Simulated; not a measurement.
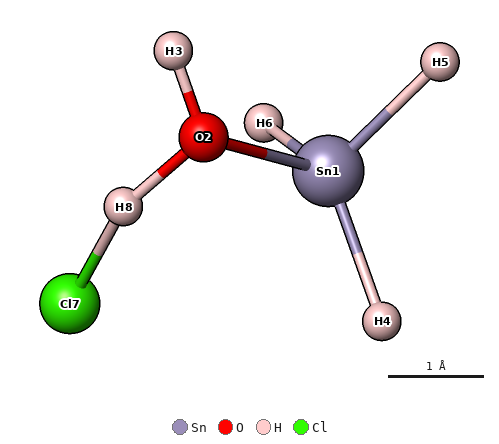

*The input geometry (ball-and-stick view, seen at a tilt; atoms are numbered from 1 in the order of the input). Sticks mark near contacts.*

Bond lengths as drawn: Cl–H 1.56 Å, H–O 0.97 to 1.21 Å, H–Sn 1.69 to 1.72 Å and O–Sn 2.12 Å.

**Molecular dynamics, with input and output: SnH5ClO (part 1 of 3)**

System: SnH5ClO.
Method: RKS r2SCAN-D4/def2-SVP.

It belongs to a series of runs on one base structure; here: dynamics from the highest image of the converged band. Figures and captions count atoms from 1; the log counts them from 0 in places.

Log:
```
Engine: dft, aarch64-unknown-linux-gnu
Functional definition: r2SCAN
  parameter k0 = 0.174
  parameter k1 = 0.065
  parameter a1 = 4.9479
  exchange = r2scan_x(k0 = k0, k1 = k1, a1 = a1)
  correlation = r2scan_c
919 factors; their error is unknown
mean field evaluation 1: about -20473.1801 eV, gradient 4.6e1 eV
mean field evaluation 2: about -20458.0157 eV, gradient 9.7e1 eV
mean field evaluation 4: about -20477.0293 eV, gradient 4.4e0 eV
mean field evaluation 8: about -20477.0846 eV, gradient 3.5e-2 eV
mean field evaluation 16: about -20477.0605 eV, gradient 2.2e-5 eV
mean field -20477.06053872 eV, -752.5180949477 hartree, gradient 2.2e-5 eV, S^2 0.000000; 0 other end points of the search recorded, 0 dependent functions left out
the calculation of the forces begins
reference -20477.06054930 eV, -752.5180953367 hartree; 26, 26 occupied and 57, 57 virtual orbitals, 919 factors
md step     0: t =     0.00 fs  T =   300.0 K  F+E_penalty+E_count = -20477.09572752 eV  E_kin = 0.232668 eV  conserved = -20476.86305952 eV  (26 SCF iters)
these checks for a lower state are left out or cut short: starts, cluster_reference, orbital_swaps, neighbouring_geometries, increment
919 factors; their error is unknown
mean field -20477.05620937 eV, -752.5179358470 hartree, gradient 1.0e-5 eV, S^2 0.000000; 0 other end points of the search recorded, 0 dependent functions left out
the calculation of the forces begins
reference -20477.05621995 eV, -752.5179362361 hartree; 26, 26 occupied and 57, 57 virtual orbitals, 919 factors
md step     1: t =     0.50 fs  T =   294.5 K  F+E_penalty+E_count = -20477.09138505 eV  E_kin = 0.228366 eV  conserved = -20476.86301949 eV  (28 SCF iters)
[... from here on the SCF iterations and repeated set-up lines of each step are left out, up to the last step ...]
md step     2: t =     1.00 fs  T =   278.9 K  F+E_penalty+E_count = -20477.07917929 eV  E_kin = 0.216309 eV  conserved = -20476.86287065 eV  (28 SCF iters)
md step     3: t =     1.50 fs  T =   256.4 K  F+E_penalty+E_count = -20477.06153544 eV  E_kin = 0.198869 eV  conserved = -20476.86266638 eV  (28 SCF iters)
md step     4: t =     2.00 fs  T =   231.2 K  F+E_penalty+E_count = -20477.04175095 eV  E_kin = 0.179286 eV  conserved = -20476.86246476 eV  (29 SCF iters)
md step     5: t =     2.50 fs  T =   207.3 K  F+E_penalty+E_count = -20477.02306830 eV  E_kin = 0.160755 eV  conserved = -20476.86231305 eV  (28 SCF iters)
md step     6: t =     3.00 fs  T =   187.8 K  F+E_penalty+E_count = -20477.00792075 eV  E_kin = 0.145683 eV  conserved = -20476.86223801 eV  (29 SCF iters)
md step     7: t =     3.50 fs  T =   174.4 K  F+E_penalty+E_count = -20476.99750175 eV  E_kin = 0.135259 eV  conserved = -20476.86224296 eV  (28 SCF iters)
md step     8: t =     4.00 fs  T =   166.9 K  F+E_penalty+E_count = -20476.99172746 eV  E_kin = 0.129422 eV  conserved = -20476.86230521 eV  (28 SCF iters)
md step     9: t =     4.50 fs  T =   164.1 K  F+E_penalty+E_count = -20476.98961290 eV  E_kin = 0.127231 eV  conserved = -20476.86238144 eV  (28 SCF iters)
md step    10: t =     5.00 fs  T =   164.4 K  F+E_penalty+E_count = -20476.98996072 eV  E_kin = 0.127536 eV  conserved = -20476.86242464 eV  (28 SCF iters)
md step    11: t =     5.50 fs  T =   167.2 K  F+E_penalty+E_count = -20476.99207807 eV  E_kin = 0.129665 eV  conserved = -20476.86241295 eV  (29 SCF iters)
md step    12: t =     6.00 fs  T =   172.4 K  F+E_penalty+E_count = -20476.99608889 eV  E_kin = 0.133717 eV  conserved = -20476.86237209 eV  (29 SCF iters)
md step    13: t =     6.50 fs  T =   180.7 K  F+E_penalty+E_count = -20477.00252354 eV  E_kin = 0.140156 eV  conserved = -20476.86236756 eV  (28 SCF iters)
md step    14: t =     7.00 fs  T =   192.0 K  F+E_penalty+E_count = -20477.01133925 eV  E_kin = 0.148883 eV  conserved = -20476.86245658 eV  (28 SCF iters)
md step    15: t =     7.50 fs  T =   204.3 K  F+E_penalty+E_count = -20477.02108005 eV  E_kin = 0.158443 eV  conserved = -20476.86263662 eV  (29 SCF iters)
md step    16: t =     8.00 fs  T =   214.2 K  F+E_penalty+E_count = -20477.02892691 eV  E_kin = 0.166088 eV  conserved = -20476.86283845 eV  (29 SCF iters)
md step    17: t =     8.50 fs  T =   217.6 K  F+E_penalty+E_count = -20477.03173846 eV  E_kin = 0.168766 eV  conserved = -20476.86297204 eV  (29 SCF iters)
md step    18: t =     9.00 fs  T =   212.0 K  F+E_penalty+E_count = -20477.02741627 eV  E_kin = 0.164434 eV  conserved = -20476.86298229 eV  (27 SCF iters)
md step    19: t =     9.50 fs  T =   197.1 K  F+E_penalty+E_count = -20477.01576631 eV  E_kin = 0.152895 eV  conserved = -20476.86287141 eV  (29 SCF iters)
md step    20: t =    10.00 fs  T =   175.1 K  F+E_penalty+E_count = -20476.99849342 eV  E_kin = 0.135809 eV  conserved = -20476.86268468 eV  (29 SCF iters)
md step    21: t =    10.50 fs  T =   149.6 K  F+E_penalty+E_count = -20476.97851372 eV  E_kin = 0.116031 eV  conserved = -20476.86248314 eV  (28 SCF iters)
md step    22: t =    11.00 fs  T =   124.7 K  F+E_penalty+E_count = -20476.95900224 eV  E_kin = 0.096682 eV  conserved = -20476.86232003 eV  (28 SCF iters)
md step    23: t =    11.50 fs  T =   103.6 K  F+E_penalty+E_count = -20476.94253976 eV  E_kin = 0.080310 eV  conserved = -20476.86222939 eV  (28 SCF iters)
md step    24: t =    12.00 fs  T =    88.1 K  F+E_penalty+E_count = -20476.93056418 eV  E_kin = 0.068344 eV  conserved = -20476.86222049 eV  (29 SCF iters)
md step    25: t =    12.50 fs  T =    78.6 K  F+E_penalty+E_count = -20476.92322209 eV  E_kin = 0.060945 eV  conserved = -20476.86227715 eV  (29 SCF iters)
md step    26: t =    13.00 fs  T =    73.9 K  F+E_penalty+E_count = -20476.91964038 eV  E_kin = 0.057280 eV  conserved = -20476.86235991 eV  (29 SCF iters)
md step    27: t =    13.50 fs  T =    72.4 K  F+E_penalty+E_count = -20476.91855765 eV  E_kin = 0.056139 eV  conserved = -20476.86241869 eV  (30 SCF iters)
md step    28: t =    14.00 fs  T =    73.1 K  F+E_penalty+E_count = -20476.91909916 eV  E_kin = 0.056682 eV  conserved = -20476.86241752 eV  (29 SCF iters)
md step    29: t =    14.50 fs  T =    76.0 K  F+E_penalty+E_count = -20476.92130759 eV  E_kin = 0.058945 eV  conserved = -20476.86236247 eV  (30 SCF iters)
md step    30: t =    15.00 fs  T =    82.1 K  F+E_penalty+E_count = -20476.92601936 eV  E_kin = 0.063710 eV  conserved = -20476.86230926 eV  (29 SCF iters)
md step    31: t =    15.50 fs  T =    92.4 K  F+E_penalty+E_count = -20476.93400056 eV  E_kin = 0.071668 eV  conserved = -20476.86233272 eV  (30 SCF iters)
md step    32: t =    16.00 fs  T =   106.2 K  F+E_penalty+E_count = -20476.94483615 eV  E_kin = 0.082369 eV  conserved = -20476.86246677 eV  (30 SCF iters)
md step    33: t =    16.50 fs  T =   120.9 K  F+E_penalty+E_count = -20476.95643090 eV  E_kin = 0.093759 eV  conserved = -20476.86267196 eV  (30 SCF iters)
md step    34: t =    17.00 fs  T =   132.5 K  F+E_penalty+E_count = -20476.96560930 eV  E_kin = 0.102751 eV  conserved = -20476.86285853 eV  (29 SCF iters)
md step    35: t =    17.50 fs  T =   137.4 K  F+E_penalty+E_count = -20476.96947279 eV  E_kin = 0.106527 eV  conserved = -20476.86294572 eV  (29 SCF iters)
md step    36: t =    18.00 fs  T =   133.8 K  F+E_penalty+E_count = -20476.96664573 eV  E_kin = 0.103741 eV  conserved = -20476.86290435 eV  (30 SCF iters)
md step    37: t =    18.50 fs  T =   122.5 K  F+E_penalty+E_count = -20476.95775371 eV  E_kin = 0.094994 eV  conserved = -20476.86275937 eV  (26 SCF iters)
md step    38: t =    19.00 fs  T =   106.4 K  F+E_penalty+E_count = -20476.94506421 eV  E_kin = 0.082498 eV  conserved = -20476.86256580 eV  (29 SCF iters)
md step    39: t =    19.50 fs  T =    89.3 K  F+E_penalty+E_count = -20476.93163510 eV  E_kin = 0.069253 eV  conserved = -20476.86238235 eV  (30 SCF iters)
md step    40: t =    20.00 fs  T =    74.9 K  F+E_penalty+E_count = -20476.92038025 eV  E_kin = 0.058125 eV  conserved = -20476.86225488 eV  (30 SCF iters)
md step    41: t =    20.50 fs  T =    65.9 K  F+E_penalty+E_count = -20476.91333103 eV  E_kin = 0.051123 eV  conserved = -20476.86220827 eV  (29 SCF iters)
md step    42: t =    21.00 fs  T =    63.2 K  F+E_penalty+E_count = -20476.91123919 eV  E_kin = 0.048997 eV  conserved = -20476.86224242 eV  (30 SCF iters)
md step    43: t =    21.50 fs  T =    66.1 K  F+E_penalty+E_count = -20476.91359098 eV  E_kin = 0.051260 eV  conserved = -20476.86233079 eV  (30 SCF iters)
md step    44: t =    22.00 fs  T =    73.0 K  F+E_penalty+E_count = -20476.91904183 eV  E_kin = 0.056615 eV  conserved = -20476.86242662 eV  (30 SCF iters)
md step    45: t =    22.50 fs  T =    82.1 K  F+E_penalty+E_count = -20476.92615668 eV  E_kin = 0.063677 eV  conserved = -20476.86248017 eV  (28 SCF iters)
md step    46: t =    23.00 fs  T =    92.4 K  F+E_penalty+E_count = -20476.93415561 eV  E_kin = 0.071685 eV  conserved = -20476.86247013 eV  (29 SCF iters)
md step    47: t =    23.50 fs  T =   104.2 K  F+E_penalty+E_count = -20476.94320856 eV  E_kin = 0.080783 eV  conserved = -20476.86242542 eV  (30 SCF iters)
md step    48: t =    24.00 fs  T =   118.0 K  F+E_penalty+E_count = -20476.95396685 eV  E_kin = 0.091553 eV  conserved = -20476.86241429 eV  (30 SCF iters)
md step    49: t =    24.50 fs  T =   134.1 K  F+E_penalty+E_count = -20476.96652725 eV  E_kin = 0.104033 eV  conserved = -20476.86249420 eV  (28 SCF iters)
md step    50: t =    25.00 fs  T =   150.8 K  F+E_penalty+E_count = -20476.97958747 eV  E_kin = 0.116929 eV  conserved = -20476.86265889 eV  (28 SCF iters)
md step    51: t =    25.50 fs  T =   164.7 K  F+E_penalty+E_count = -20476.99055612 eV  E_kin = 0.127721 eV  conserved = -20476.86283497 eV  (29 SCF iters)
md step    52: t =    26.00 fs  T =   172.4 K  F+E_penalty+E_count = -20476.99666144 eV  E_kin = 0.133729 eV  conserved = -20476.86293276 eV  (29 SCF iters)
md step    53: t =    26.50 fs  T =   172.0 K  F+E_penalty+E_count = -20476.99631960 eV  E_kin = 0.133417 eV  conserved = -20476.86290304 eV  (29 SCF iters)
md step    54: t =    27.00 fs  T =   164.0 K  F+E_penalty+E_count = -20476.98991299 eV  E_kin = 0.127155 eV  conserved = -20476.86275768 eV  (28 SCF iters)
md step    55: t =    27.50 fs  T =   151.0 K  F+E_penalty+E_count = -20476.97964743 eV  E_kin = 0.117097 eV  conserved = -20476.86255075 eV  (26 SCF iters)
md step    56: t =    28.00 fs  T =   137.2 K  F+E_penalty+E_count = -20476.96872997 eV  E_kin = 0.106381 eV  conserved = -20476.86234853 eV  (30 SCF iters)
md step    57: t =    28.50 fs  T =   126.5 K  F+E_penalty+E_count = -20476.96032558 eV  E_kin = 0.098119 eV  conserved = -20476.86220616 eV  (30 SCF iters)
md step    58: t =    29.00 fs  T =   121.9 K  F+E_penalty+E_count = -20476.95667240 eV  E_kin = 0.094517 eV  conserved = -20476.86215560 eV  (29 SCF iters)
md step    59: t =    29.50 fs  T =   124.3 K  F+E_penalty+E_count = -20476.95856920 eV  E_kin = 0.096370 eV  conserved = -20476.86219957 eV  (28 SCF iters)
md step    60: t =    30.00 fs  T =   132.8 K  F+E_penalty+E_count = -20476.96532853 eV  E_kin = 0.103016 eV  conserved = -20476.86231209 eV  (28 SCF iters)
md step    61: t =    30.50 fs  T =   145.4 K  F+E_penalty+E_count = -20476.97519761 eV  E_kin = 0.112755 eV  conserved = -20476.86244310 eV  (29 SCF iters)
md step    62: t =    31.00 fs  T =   159.4 K  F+E_penalty+E_count = -20476.98614854 eV  E_kin = 0.123614 eV  conserved = -20476.86253489 eV  (28 SCF iters)
md step    63: t =    31.50 fs  T =   173.1 K  F+E_penalty+E_count = -20476.99676768 eV  E_kin = 0.134218 eV  conserved = -20476.86255016 eV  (28 SCF iters)
md step    64: t =    32.00 fs  T =   186.1 K  F+E_penalty+E_count = -20477.00680824 eV  E_kin = 0.144309 eV  conserved = -20476.86249973 eV  (28 SCF iters)
md step    65: t =    32.50 fs  T =   199.3 K  F+E_penalty+E_count = -20477.01699792 eV  E_kin = 0.154552 eV  conserved = -20476.86244641 eV  (28 SCF iters)
md step    66: t =    33.00 fs  T =   213.5 K  F+E_penalty+E_count = -20477.02808238 eV  E_kin = 0.165615 eV  conserved = -20476.86246694 eV  (28 SCF iters)
md step    67: t =    33.50 fs  T =   228.4 K  F+E_penalty+E_count = -20477.03969442 eV  E_kin = 0.177104 eV  conserved = -20476.86259002 eV  (29 SCF iters)
md step    68: t =    34.00 fs  T =   241.3 K  F+E_penalty+E_count = -20477.04992912 eV  E_kin = 0.187158 eV  conserved = -20476.86277107 eV  (29 SCF iters)
md step    69: t =    34.50 fs  T =   249.0 K  F+E_penalty+E_count = -20477.05602069 eV  E_kin = 0.193099 eV  conserved = -20476.86292176 eV  (29 SCF iters)
md step    70: t =    35.00 fs  T =   248.5 K  F+E_penalty+E_count = -20477.05567635 eV  E_kin = 0.192707 eV  conserved = -20476.86296984 eV  (28 SCF iters)
md step    71: t =    35.50 fs  T =   238.9 K  F+E_penalty+E_count = -20477.04818652 eV  E_kin = 0.185290 eV  conserved = -20476.86289678 eV  (28 SCF iters)
md step    72: t =    36.00 fs  T =   221.8 K  F+E_penalty+E_count = -20477.03473460 eV  E_kin = 0.172000 eV  conserved = -20476.86273460 eV  (28 SCF iters)
md step    73: t =    36.50 fs  T =   200.4 K  F+E_penalty+E_count = -20477.01792410 eV  E_kin = 0.155385 eV  conserved = -20476.86253893 eV  (28 SCF iters)
md step    74: t =    37.00 fs  T =   178.6 K  F+E_penalty+E_count = -20477.00090518 eV  E_kin = 0.138541 eV  conserved = -20476.86236442 eV  (26 SCF iters)
md step    75: t =    37.50 fs  T =   160.2 K  F+E_penalty+E_count = -20476.98649355 eV  E_kin = 0.124243 eV  conserved = -20476.86225095 eV  (29 SCF iters)
md step    76: t =    38.00 fs  T =   147.4 K  F+E_penalty+E_count = -20476.97652652 eV  E_kin = 0.114310 eV  conserved = -20476.86221642 eV  (29 SCF iters)
md step    77: t =    38.50 fs  T =   141.0 K  F+E_penalty+E_count = -20476.97157456 eV  E_kin = 0.109320 eV  conserved = -20476.86225463 eV  (29 SCF iters)
md step    78: t =    39.00 fs  T =   140.2 K  F+E_penalty+E_count = -20476.97104969 eV  E_kin = 0.108714 eV  conserved = -20476.86233593 eV  (29 SCF iters)
md step    79: t =    39.50 fs  T =   143.5 K  F+E_penalty+E_count = -20476.97368951 eV  E_kin = 0.111275 eV  conserved = -20476.86241480 eV  (28 SCF iters)
md step    80: t =    40.00 fs  T =   149.3 K  F+E_penalty+E_count = -20476.97827197 eV  E_kin = 0.115822 eV  conserved = -20476.86245020 eV  (29 SCF iters)
md step    81: t =    40.50 fs  T =   157.0 K  F+E_penalty+E_count = -20476.98423521 eV  E_kin = 0.121802 eV  conserved = -20476.86243355 eV  (28 SCF iters)
md step    82: t =    41.00 fs  T =   166.8 K  F+E_penalty+E_count = -20476.99178706 eV  E_kin = 0.129383 eV  conserved = -20476.86240395 eV  (27 SCF iters)
md step    83: t =    41.50 fs  T =   179.1 K  F+E_penalty+E_count = -20477.00129955 eV  E_kin = 0.138872 eV  conserved = -20476.86242777 eV  (29 SCF iters)
md step    84: t =    42.00 fs  T =   193.1 K  F+E_penalty+E_count = -20477.01231731 eV  E_kin = 0.149771 eV  conserved = -20476.86254660 eV  (28 SCF iters)
md step    85: t =    42.50 fs  T =   206.6 K  F+E_penalty+E_count = -20477.02295621 eV  E_kin = 0.160222 eV  conserved = -20476.86273432 eV  (28 SCF iters)
md step    86: t =    43.00 fs  T =   215.8 K  F+E_penalty+E_count = -20477.03030181 eV  E_kin = 0.167393 eV  conserved = -20476.86290920 eV  (28 SCF iters)
md step    87: t =    43.50 fs  T =   217.5 K  F+E_penalty+E_count = -20477.03164183 eV  E_kin = 0.168654 eV  conserved = -20476.86298764 eV  (28 SCF iters)
md step    88: t =    44.00 fs  T =   209.9 K  F+E_penalty+E_count = -20477.02573530 eV  E_kin = 0.162801 eV  conserved = -20476.86293452 eV  (28 SCF iters)
md step    89: t =    44.50 fs  T =   194.2 K  F+E_penalty+E_count = -20477.01337294 eV  E_kin = 0.150600 eV  conserved = -20476.86277285 eV  (28 SCF iters)
md step    90: t =    45.00 fs  T =   173.4 K  F+E_penalty+E_count = -20476.99704993 eV  E_kin = 0.134488 eV  conserved = -20476.86256186 eV  (28 SCF iters)
md step    91: t =    45.50 fs  T =   151.8 K  F+E_penalty+E_count = -20476.98006017 eV  E_kin = 0.117693 eV  conserved = -20476.86236671 eV  (28 SCF iters)
md step    92: t =    46.00 fs  T =   133.1 K  F+E_penalty+E_count = -20476.96546684 eV  E_kin = 0.103229 eV  conserved = -20476.86223827 eV  (28 SCF iters)
md step    93: t =    46.50 fs  T =   120.0 K  F+E_penalty+E_count = -20476.95529035 eV  E_kin = 0.093088 eV  conserved = -20476.86220247 eV  (26 SCF iters)
md step    94: t =    47.00 fs  T =   113.3 K  F+E_penalty+E_count = -20476.95009574 eV  E_kin = 0.087841 eV  conserved = -20476.86225501 eV  (28 SCF iters)
md step    95: t =    47.50 fs  T =   111.8 K  F+E_penalty+E_count = -20476.94905310 eV  E_kin = 0.086687 eV  conserved = -20476.86236582 eV  (28 SCF iters)
md step    96: t =    48.00 fs  T =   113.4 K  F+E_penalty+E_count = -20476.95043954 eV  E_kin = 0.087958 eV  conserved = -20476.86248203 eV  (28 SCF iters)
md step    97: t =    48.50 fs  T =   115.9 K  F+E_penalty+E_count = -20476.95246786 eV  E_kin = 0.089920 eV  conserved = -20476.86254788 eV  (28 SCF iters)
md step    98: t =    49.00 fs  T =   118.1 K  F+E_penalty+E_count = -20476.95414150 eV  E_kin = 0.091609 eV  conserved = -20476.86253216 eV  (29 SCF iters)
md step    99: t =    49.50 fs  T =   120.2 K  F+E_penalty+E_count = -20476.95570934 eV  E_kin = 0.093255 eV  conserved = -20476.86245390 eV  (28 SCF iters)
md step   100: t =    50.00 fs  T =   123.7 K  F+E_penalty+E_count = -20476.95835430 eV  E_kin = 0.095975 eV  conserved = -20476.86237946 eV  (28 SCF iters)
md step   101: t =    50.50 fs  T =   130.0 K  F+E_penalty+E_count = -20476.96317308 eV  E_kin = 0.100789 eV  conserved = -20476.86238370 eV  (28 SCF iters)
md step   102: t =    51.00 fs  T =   138.7 K  F+E_penalty+E_count = -20476.97006459 eV  E_kin = 0.107573 eV  conserved = -20476.86249166 eV  (28 SCF iters)
md step   103: t =    51.50 fs  T =   147.9 K  F+E_penalty+E_count = -20476.97736134 eV  E_kin = 0.114705 eV  conserved = -20476.86265681 eV  (28 SCF iters)
md step   104: t =    52.00 fs  T =   154.4 K  F+E_penalty+E_count = -20476.98252694 eV  E_kin = 0.119732 eV  conserved = -20476.86279465 eV  (28 SCF iters)
md step   105: t =    52.50 fs  T =   155.5 K  F+E_penalty+E_count = -20476.98343914 eV  E_kin = 0.120601 eV  conserved = -20476.86283831 eV  (28 SCF iters)
md step   106: t =    53.00 fs  T =   150.4 K  F+E_penalty+E_count = -20476.97942648 eV  E_kin = 0.116655 eV  conserved = -20476.86277178 eV  (28 SCF iters)
md step   107: t =    53.50 fs  T =   140.4 K  F+E_penalty+E_count = -20476.97154272 eV  E_kin = 0.108917 eV  conserved = -20476.86262527 eV  (28 SCF iters)
md step   108: t =    54.00 fs  T =   128.5 K  F+E_penalty+E_count = -20476.96211810 eV  E_kin = 0.099667 eV  conserved = -20476.86245100 eV  (28 SCF iters)
md step   109: t =    54.50 fs  T =   118.2 K  F+E_penalty+E_count = -20476.95394381 eV  E_kin = 0.091644 eV  conserved = -20476.86229968 eV  (29 SCF iters)
md step   110: t =    55.00 fs  T =   112.5 K  F+E_penalty+E_count = -20476.94945146 eV  E_kin = 0.087243 eV  conserved = -20476.86220877 eV  (28 SCF iters)
md step   111: t =    55.50 fs  T =   113.4 K  F+E_penalty+E_count = -20476.95010639 eV  E_kin = 0.087911 eV  conserved = -20476.86219580 eV  (29 SCF iters)
md step   112: t =    56.00 fs  T =   121.0 K  F+E_penalty+E_count = -20476.95612389 eV  E_kin = 0.093868 eV  conserved = -20476.86225622 eV  (26 SCF iters)
md step   113: t =    56.50 fs  T =   134.3 K  F+E_penalty+E_count = -20476.96655336 eV  E_kin = 0.104191 eV  conserved = -20476.86236252 eV  (28 SCF iters)
md step   114: t =    57.00 fs  T =   151.2 K  F+E_penalty+E_count = -20476.97972687 eV  E_kin = 0.117256 eV  conserved = -20476.86247070 eV  (28 SCF iters)
```

The r2SCAN-D4/def2-SVP dynamics run behind this (8 atoms in its input) needed 8.5 min on 2 threads of Arm Neoverse V1, with a peak memory of 0.14 GiB. Command: `dft run input.yaml --threads 2 --pin off --max-ram 3072MiB --backend cpu --events-out ev --progress --plain --runs-dir out`. The host was shared, so the time is rough. The program was a development build.
